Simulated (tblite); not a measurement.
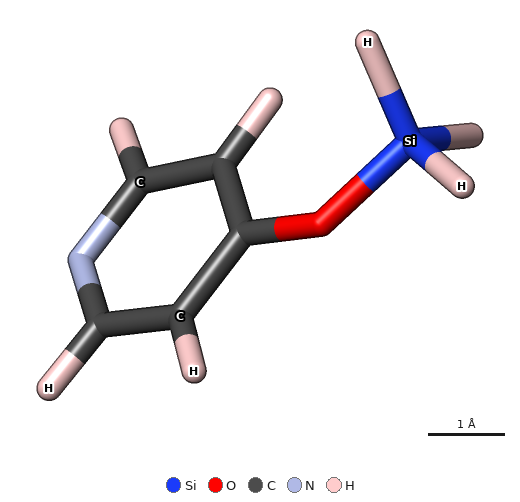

**Figure 1.** The structure as given in the input (stick view, seen at a tilt).

# Molecular dynamics of C5H7NOSi (part 1 of 3)

- system: C5H7NOSi
- method: GFN2-xTB Langevin dynamics, gas phase (tblite 0.8.0)

It belongs to a series of runs on one base structure; here: H on C replaced by OSiH3.

## The input
```
{"job": {"kind": "md", "xc": "GFN2-xTB", "basis": "xTB", "temperature": 200, "steps": 2000, "every": 50}, "charge": 0, "multiplicity": 1}
Si     2.733270     0.131471    -0.119272
O      1.327678    -0.691781    -0.210934
C      0.040109    -0.349260    -0.073380
C     -0.936609    -1.334380    -0.219014
C     -2.263331    -0.970187    -0.076749
N     -2.662188     0.261977     0.190734
C     -1.733684     1.192010     0.328485
C     -0.376372     0.948586     0.208044
H      2.893592     0.721152     1.210924
H      3.648389    -0.964467    -0.386188
H      2.771060     1.191856    -1.127680
H     -0.647001    -2.349619    -0.438043
H     -3.052020    -1.703224    -0.183552
H     -2.097952     2.187204     0.547835
H      0.350647     1.736651     0.326878
```

The first line tells a small driver script what to run in tblite; the rest is the geometry in Å.

Machine: 1 CPU thread, shared host.

Command:
```bash
OMP_NUM_THREADS=1 python <driver script> task.json out
```

## The program's output
```
t/fs     T/K      E/eV
    0.0   159.5   -626.98545
   25.0   113.3   -626.74283
   50.0   157.6   -626.72011
   75.0   171.4   -626.78163
  100.0   158.2   -626.76152
  125.0   180.7   -626.72498
  150.0   199.4   -626.73877
  175.0   128.2   -626.61641
  200.0   190.6   -626.70006
  225.0   255.8   -626.73042
  250.0   135.3   -626.55743
  275.0   145.6   -626.66512
  300.0   155.9   -626.64508
  325.0   182.5   -626.74160
  350.0   227.6   -626.72605
  375.0   144.0   -626.62993
  400.0   189.8   -626.70731
  425.0   193.3   -626.70106
  450.0   211.2   -626.71874
  475.0   177.8   -626.79092
  500.0   128.3   -626.70655
  525.0   168.5   -626.68220
  550.0   174.5   -626.67725
  575.0   143.3   -626.59721
  600.0   250.1   -626.71327
  625.0   264.8   -626.67045
  650.0   209.1   -626.57841
  675.0   317.4   -626.71165
  700.0   249.0   -626.58229
  725.0   256.2   -626.64938
  750.0   295.4   -626.68466
  775.0   253.2   -626.64866
  800.0   244.8   -626.73212
  825.0   185.8   -626.59638
  850.0   195.2   -626.56562
  875.0   191.0   -626.61291
  900.0   227.2   -626.66807
  925.0   217.1   -626.70665
  950.0   235.5   -626.62139
  975.0   194.5   -626.59124
 1000.0   221.2   -626.56920
```

## Trajectory as extended XYZ (Å, eV, eV/Å), 41 frames, from step=0 to step=40
```
15
Properties=species:S:1:pos:R:3:forces:R:3 step=0 time_fs=0.0 energy=-626.98545 temperature=159.5
Si    2.7333    0.1315   -0.1193    0.0041   0.0016   0.0037
O     1.3277   -0.6918   -0.2109   -0.0022  -0.0009   0.0017
C     0.0401   -0.3493   -0.0734   -0.0034   0.0010  -0.0046
C    -0.9366   -1.3344   -0.2190   -0.0019   0.0000  -0.0015
C    -2.2633   -0.9702   -0.0767   -0.0003   0.0020  -0.0044
N    -2.6622    0.2620    0.1907   -0.0004  -0.0013   0.0022
C    -1.7337    1.1920    0.3285    0.0000  -0.0030   0.0017
C    -0.3764    0.9486    0.2080    0.0009   0.0002   0.0016
H     2.8936    0.7212    1.2109   -0.0004   0.0003  -0.0020
H     3.6484   -0.9645   -0.3862   -0.0012   0.0017  -0.0019
H     2.7711    1.1919   -1.1277    0.0005  -0.0024   0.0008
H    -0.6470   -2.3496   -0.4380   -0.0018   0.0006   0.0017
H    -3.0520   -1.7032   -0.1836    0.0041   0.0010   0.0027
H    -2.0980    2.1872    0.5478    0.0014  -0.0026  -0.0030
H     0.3506    1.7367    0.3269    0.0007   0.0020   0.0013
15
Properties=species:S:1:pos:R:3:forces:R:3 step=1 time_fs=25.0 energy=-626.74283 temperature=113.3
Si    2.7143    0.1159   -0.1583    0.7688   1.1909   0.8114
O     1.3436   -0.7167   -0.2190   -1.4467   0.0974   0.2949
C     0.0373   -0.3277   -0.0551    0.6573  -1.0564  -0.1873
C    -0.9265   -1.3295   -0.2186   -0.5900   0.8053   0.5551
C    -2.2752   -0.9669   -0.0875    1.1510   0.2552   0.2267
N    -2.6856    0.2640    0.1627    0.9761   1.0425   0.2099
C    -1.7444    1.2217    0.3505    0.1714  -1.3157  -0.7950
C    -0.3667    0.9572    0.2573   -0.6156   0.5939  -0.0578
H     2.9199    0.7846    1.2474   -0.1885  -0.5401  -1.1807
H     3.6896   -0.9270   -0.4184   -0.0484  -0.0193   0.0090
H     2.6403    1.1631   -1.2055    0.1362  -0.1626   0.2805
H    -0.6290   -2.3518   -0.3200    0.0730  -0.1920  -0.3081
H    -3.0130   -1.7353   -0.1549   -0.4971  -0.1465  -0.1099
H    -2.0611    2.2510    0.4483   -0.2708  -0.2277   0.2703
H     0.3651    1.7563    0.3889   -0.2768  -0.3248  -0.0190
15
Properties=species:S:1:pos:R:3:forces:R:3 step=2 time_fs=50.0 energy=-626.72011 temperature=157.6
Si    2.6729    0.1497   -0.1775    0.2684  -1.4241  -0.4972
O     1.2842   -0.6981   -0.2256   -0.6337   0.2006  -0.1402
C    -0.0075   -0.3338   -0.0492    0.7913  -0.7859  -0.0582
C    -0.9794   -1.3210   -0.1775   -0.0994  -0.2628  -0.5366
C    -2.3190   -0.9666   -0.0634    0.6136   0.4121  -0.2893
N    -2.6951    0.2854    0.1668    0.8270   0.9843   0.3932
C    -1.7344    1.2467    0.3426   -0.7617  -1.3531   0.0920
C    -0.3732    0.9593    0.2638   -0.9717   0.5337  -0.0720
H     2.8291    0.5885    1.1577    0.2621   0.4345   1.0502
H     3.5112   -1.0282   -0.5187   -0.1264   0.5697   0.0486
H     2.7382    1.2765   -1.0646   -0.0271   0.3464  -0.4222
H    -0.7139   -2.3242   -0.5199    0.0679   0.3785   0.4077
H    -3.0336   -1.7715   -0.2620   -0.1868   0.7530   0.3001
H    -2.0636    2.2632    0.6162   -0.0469  -0.7735  -0.3574
H     0.3666    1.7374    0.3572    0.0234  -0.0135   0.0814
15
Properties=species:S:1:pos:R:3:forces:R:3 step=3 time_fs=75.0 energy=-626.78163 temperature=171.4
Si    2.6662    0.1312   -0.1635   -0.8210   0.2618  -0.0277
O     1.2355   -0.6970   -0.2881    0.2705   0.1282   0.5921
C    -0.0533   -0.3623   -0.0387    1.4685   1.5278  -0.5705
C    -1.0425   -1.2703   -0.2388   -0.4712  -2.0267  -0.0780
C    -2.3679   -0.9220   -0.0696   -0.3084   0.5154   0.1919
N    -2.7628    0.3128    0.2305    0.7644  -0.0010  -0.2001
C    -1.7857    1.2314    0.3564   -0.8873  -1.0086   0.0410
C    -0.4438    0.9554    0.2311   -0.1297   0.1090   0.4358
H     3.0564    0.5430    1.1921   -0.2363  -0.1000  -0.0606
H     3.6111   -0.7799   -0.7268    0.2087  -0.4863  -0.1825
H     2.4887    1.3073   -1.0109    0.1063   0.1607   0.0062
H    -0.7878   -2.3190   -0.4573   -0.0807   0.6060   0.0169
H    -3.1149   -1.7033   -0.1854   -0.1061   0.3906   0.0586
H    -2.1057    2.2259    0.6041   -0.1984   0.1935  -0.0072
H     0.2187    1.7802    0.4401    0.4208  -0.2705  -0.2158
15
Properties=species:S:1:pos:R:3:forces:R:3 step=4 time_fs=100.0 energy=-626.76152 temperature=158.2
Si    2.6111    0.1805   -0.1738    0.1121   0.2209   1.0014
O     1.2152   -0.6445   -0.2549   -0.8553   0.0847  -0.4694
C    -0.1013   -0.3279   -0.1681    1.5008   1.6310   1.3722
C    -1.0647   -1.2814   -0.2765   -1.0770  -0.1942  -0.3257
C    -2.3901   -0.8859   -0.0752    0.2633  -0.3147   0.2753
N    -2.7496    0.3285    0.2682   -0.5736  -0.1678   0.1054
C    -1.8051    1.2429    0.4468   -0.6020  -0.4216  -0.5096
C    -0.4867    0.9722    0.2697    1.1337  -0.1487  -0.6238
H     2.9341    0.3558    1.2946   -0.1585   0.0445  -0.7584
H     3.4063   -0.8222   -0.8075    0.4641  -0.3434  -0.2419
H     2.6577    1.4603   -0.8841   -0.1346  -0.0384   0.0729
H    -0.8517   -2.2851   -0.5694    0.2276  -0.3470  -0.0516
H    -3.1567   -1.6531   -0.1162   -0.1216   0.2888  -0.1223
H    -2.1444    2.2325    0.6581   -0.2083   0.3900   0.3205
H     0.2170    1.8023    0.3915    0.0295  -0.6840  -0.0450
15
Properties=species:S:1:pos:R:3:forces:R:3 step=5 time_fs=125.0 energy=-626.72498 temperature=180.7
Si    2.5718    0.1843   -0.1218    0.2802   0.8505  -0.7517
O     1.1880   -0.6079   -0.2839   -1.3250  -0.5412   0.1953
C    -0.1139   -0.2803   -0.0990    0.3264   1.3164  -0.0958
C    -1.0884   -1.2331   -0.3425   -0.3385   0.3900   0.6208
C    -2.4197   -0.8914   -0.0757    0.5211  -0.7263  -1.2135
N    -2.7730    0.2942    0.3204   -0.9350   0.4317   0.1409
C    -1.8632    1.2391    0.4767   -0.3784   0.1250   0.9575
C    -0.5228    1.0431    0.2643    0.2824  -1.4074   0.0089
H     2.8941    0.5007    1.2477    0.1145  -0.0402   0.4052
H     3.4407   -0.7515   -0.8224    0.0220   0.1004   0.1182
H     2.2983    1.4680   -0.8239    0.4329  -0.1884   0.0879
H    -0.8009   -2.2237   -0.6015    0.1031  -0.4531  -0.2357
H    -3.2110   -1.5908   -0.3656    0.1948   0.2169   0.4930
H    -2.2646    2.1334    0.9738    0.3286  -0.1240  -0.6011
H     0.1681    1.8270    0.4903    0.3708   0.0498  -0.1298
15
Properties=species:S:1:pos:R:3:forces:R:3 step=6 time_fs=150.0 energy=-626.73877 temperature=199.4
Si    2.5577    0.1868   -0.1330    0.3157  -0.7200  -1.0103
O     1.1387   -0.6046   -0.3116   -0.2863   0.5355  -0.1472
C    -0.1470   -0.2656   -0.0913    0.0877   0.4729   0.2628
C    -1.1222   -1.2064   -0.3549    0.4561  -1.2362  -0.6024
C    -2.4550   -0.8826   -0.1138   -0.0216  -1.0441  -0.2912
N    -2.8579    0.2653    0.3505    0.8628   1.3307   0.0355
C    -1.9070    1.2159    0.5466   -1.4027  -0.4164  -0.1481
C    -0.5666    0.9999    0.3770    0.3508  -0.7165  -0.3740
H     2.7460    0.2937    1.2551    0.2066   0.3141   1.3389
H     3.4702   -0.8152   -0.6939   -0.2119   0.0481  -0.0030
H     2.8088    1.4486   -0.8185   -0.3434   0.1169  -0.0453
H    -0.7464   -2.1818   -0.7785   -0.8221   1.0436   0.5330
H    -3.2452   -1.6098   -0.3347    0.3032   0.2167   0.1663
H    -2.3364    2.1927    0.7792    0.3559  -0.2801   0.2038
H     0.1745    1.7510    0.5499    0.1492   0.3347   0.0810
15
Properties=species:S:1:pos:R:3:forces:R:3 step=7 time_fs=175.0 energy=-626.61641 temperature=128.2
Si    2.5919    0.1524   -0.1663   -0.7281   0.1899   0.9718
O     1.0974   -0.5124   -0.3082    0.7257  -0.5748  -0.2215
C    -0.1872   -0.2747   -0.0788    0.1538  -0.0126  -0.1963
C    -1.1504   -1.2273   -0.3697   -0.2756   0.3855   0.5207
C    -2.4800   -0.8781   -0.0757    1.6810  -0.6680  -0.2680
N    -2.8366    0.3008    0.3131   -0.0284   1.3453   1.0277
C    -1.8876    1.2051    0.6131   -1.2030  -0.1754  -0.4189
C    -0.5665    0.9493    0.4527    1.4135   0.6285  -0.0628
H     2.8380    0.4926    1.3313   -0.0113  -0.4870  -1.1101
H     3.2723   -0.8988   -0.9109    0.1701   0.1432   0.2607
H     2.5741    1.4552   -0.8168    0.1478   0.1325  -0.1781
H    -0.8231   -2.1778   -0.7281   -0.1722  -0.3914  -0.1533
H    -3.2224   -1.6234   -0.0523   -0.8970  -0.6726  -0.4769
H    -2.2737    2.1439    0.9636    0.0077   0.2603   0.1015
H     0.2960    1.6206    0.6264   -0.9839  -0.1035   0.2037
15
Properties=species:S:1:pos:R:3:forces:R:3 step=8 time_fs=200.0 energy=-626.70006 temperature=190.6
Si    2.5524    0.1490   -0.2505    0.1434   0.5893   0.4878
O     1.1242   -0.6430   -0.3809   -0.4722   0.8490   0.5266
C    -0.1549   -0.2594   -0.0795    0.4328  -0.5947   0.2455
C    -1.1441   -1.1823   -0.3063   -1.4355   0.1312  -0.3694
C    -2.4892   -0.8389   -0.0876    0.7055  -1.5409  -0.7984
N    -2.8782    0.2839    0.4091   -0.5624   1.4303   0.0272
C    -1.9407    1.1869    0.6417    0.2008   0.5639   0.6898
C    -0.5915    0.9366    0.4856    1.1411   0.5594  -0.0394
H     2.9561    0.4990    1.1630   -0.4331  -0.1279  -0.6244
H     3.5276   -0.7757   -0.7611    0.0098  -0.3998  -0.1733
H     2.5253    1.3648   -1.0875   -0.0897  -0.1318   0.2099
H    -0.9480   -2.1124   -0.7559    0.3913  -0.9071  -0.3657
H    -3.2697   -1.5186   -0.4340    0.1664   0.0110   0.4145
H    -2.2865    2.1689    1.0044    0.2067  -0.6099  -0.0883
H     0.1920    1.6379    0.7704   -0.4048   0.1781  -0.1422
15
Properties=species:S:1:pos:R:3:forces:R:3 step=9 time_fs=225.0 energy=-626.73042 temperature=255.8
Si    2.5033    0.1714   -0.3727   -0.0404  -0.1801  -0.9541
O     1.0946   -0.6509   -0.3732   -0.1367   0.0737  -0.0874
C    -0.1736   -0.3297   -0.0616    0.4639   0.4054  -0.6472
C    -1.1670   -1.2297   -0.3614   -1.8894  -0.8863  -0.0369
C    -2.5079   -0.8402   -0.0920    1.2877  -1.4140  -0.8129
N    -2.8131    0.3063    0.3936   -1.1213   1.1045   1.0512
C    -1.8506    1.1442    0.7154   -0.1143   1.0167   0.0922
C    -0.5356    0.9401    0.4345    0.3243  -1.5173  -0.2012
H     2.6485    0.6254    0.9665    0.3804   0.3364   0.8513
H     3.3436   -0.9469   -0.8173   -0.0731   0.3057   0.1036
H     2.5436    1.3626   -1.2828   -0.1046  -0.5010   0.2823
H    -1.0517   -2.2326   -0.8020    0.4758   0.7346   0.3649
H    -3.3504   -1.4926   -0.2935    0.1978  -0.0782  -0.1431
H    -2.1338    2.0795    1.1862   -0.2642  -0.0234  -0.1137
H     0.2150    1.6573    0.6076    0.6142   0.6233   0.2508
15
Properties=species:S:1:pos:R:3:forces:R:3 step=10 time_fs=250.0 energy=-626.55743 temperature=135.3
Si    2.4325    0.1452   -0.4891    1.5174  -0.4458   1.2506
O     1.0410   -0.6669   -0.4304    0.2091  -0.5582   0.1479
C    -0.2129   -0.3452   -0.1329    0.0439  -0.3424   0.3344
C    -1.2063   -1.3050   -0.3435   -1.6025   1.6350   0.6811
C    -2.5196   -0.8398   -0.0638    0.9915  -0.4256   0.6477
N    -2.8015    0.3189    0.4825   -0.0843   0.4618  -0.3322
C    -1.8078    1.1747    0.6899   -1.1733   0.4041   0.6111
C    -0.5155    0.8994    0.4603    2.1048  -0.3397  -1.0818
H     2.9882    0.7401    0.8586   -0.6575  -0.5198  -1.1014
H     3.3483   -0.9232   -0.9665   -0.4009   0.3559   0.2202
H     2.2002    1.1584   -1.4432    0.0102   0.9858  -0.7026
H    -1.0917   -2.3255   -0.6246    0.4941  -0.1390  -0.3833
H    -3.3808   -1.4734   -0.1131   -0.1724  -0.4514  -0.3633
H    -2.0327    2.1311    1.1238   -0.5214   0.2171   0.1674
H     0.2985    1.6472    0.6171   -0.7587  -0.8377  -0.0960
15
Properties=species:S:1:pos:R:3:forces:R:3 step=11 time_fs=275.0 energy=-626.66512 temperature=145.6
Si    2.4307    0.1412   -0.5802   -0.5447  -0.0387  -0.5314
O     1.0573   -0.7789   -0.4903   -0.2204   0.9713   0.1047
C    -0.1874   -0.3736   -0.1149    0.3104   0.1327  -0.1543
C    -1.2361   -1.2222   -0.3559   -1.8936  -1.4098   0.1571
C    -2.5394   -0.8995    0.0859   -0.4282   0.7877  -0.7509
N    -2.8763    0.3202    0.5159    1.1257  -0.6776   0.0110
C    -1.8417    1.1541    0.6847   -1.8295   0.7150   0.2601
C    -0.5444    0.8658    0.4512    1.6706  -0.7673  -0.3966
H     2.6092    0.6983    0.7159    0.2682   0.3997   0.8607
H     3.4235   -0.8504   -0.8924    0.0794  -0.2580  -0.1634
H     2.3590    1.2821   -1.5305   -0.1217  -0.4229   0.1343
H    -1.1411   -2.1991   -0.8452    0.3524   0.4810   0.2848
H    -3.4245   -1.5531   -0.0860    1.0002   0.3008   0.1955
H    -2.0997    2.1752    0.9960   -0.0433  -0.4796   0.0401
H     0.2164    1.5767    0.6966    0.2744   0.2657  -0.0517
15
Properties=species:S:1:pos:R:3:forces:R:3 step=12 time_fs=300.0 energy=-626.64508 temperature=155.9
Si    2.4413    0.1170   -0.6206   -0.0832   1.4098  -0.2133
O     1.0292   -0.6541   -0.5024    0.0023  -0.4713   0.1403
C    -0.2161   -0.3584   -0.1487    0.1725  -0.2094   0.2260
C    -1.1956   -1.3080   -0.2819   -1.7969  -1.4299  -0.9156
C    -2.5379   -0.9781    0.0045    0.9314   1.4507   0.8323
N    -2.7937    0.2358    0.5397   -0.7563  -0.8040  -0.5349
C    -1.8352    1.1294    0.7405   -1.0958  -0.2592   0.7157
C    -0.5415    0.8403    0.4400    0.8306   0.6188   0.0804
H     2.9337    0.8649    0.5722   -0.2001  -0.4328  -0.2410
H     3.1611   -1.0234   -1.0629    0.5888  -0.4942  -0.1202
H     2.2474    1.1680   -1.6655    0.1565  -0.2802   0.2694
H    -0.9268   -2.2803   -0.7180   -0.2166   0.4302   0.2645
H    -3.4285   -1.6242   -0.0928    0.9226   0.3312  -0.0208
H    -2.1469    2.0516    1.2708    0.2345  -0.6276  -0.5555
H     0.2853    1.4706    0.6598    0.3098   0.7677   0.0728
```

The tblite run behind this (15 atoms in its input) took 40 s of wall time on one thread of Intel Xeon at 2.5 GHz, with a peak memory of 0.18 GiB. The machine was shared with other jobs.
